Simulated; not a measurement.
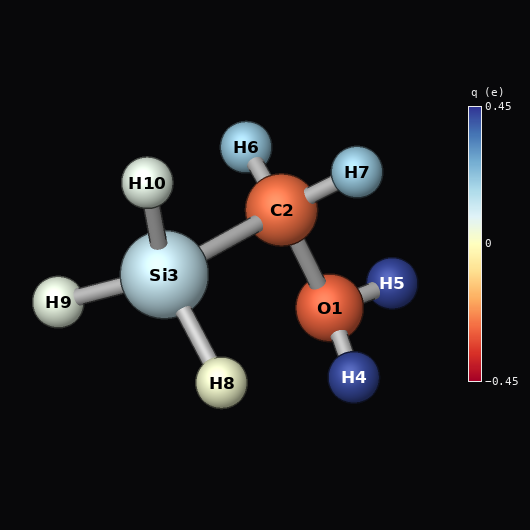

Atoms are coloured by their Mulliken charges. State: charge +1, singlet. Computed geometry: PBE0-D4/def2-TZVP optimisation. No frequency run is at hand to confirm it as a minimum. Properties computed with RKS PBE0-D4/def2-TZVP.

Give the Mulliken charges atom by atom.

```json
{"atom": "O1", "value (e)": "−0.28"}
{"atom": "C2", "value (e)": "−0.26"}
{"atom": "Si3", "value (e)": "0.14"}
{"atom": "H4", "value (e)": "0.42"}
{"atom": "H5", "value (e)": "0.42"}
{"atom": "H6", "value (e)": "0.21"}
{"atom": "H7", "value (e)": "0.21"}
{"atom": "H8", "value (e)": "0.03"}
{"atom": "H9", "value (e)": "0.06"}
{"atom": "H10", "value (e)": "0.06"}
```

Mulliken values depend strongly on the basis set and can even reverse the polarity of a bond.

Cost: a run of the PBE0-D4/def2-TZVP relaxation behind this (10 atoms in its input) took 26 s of wall time on 2 threads of Arm Neoverse V2. The host was shared, so the time is rough. The program was a development build.
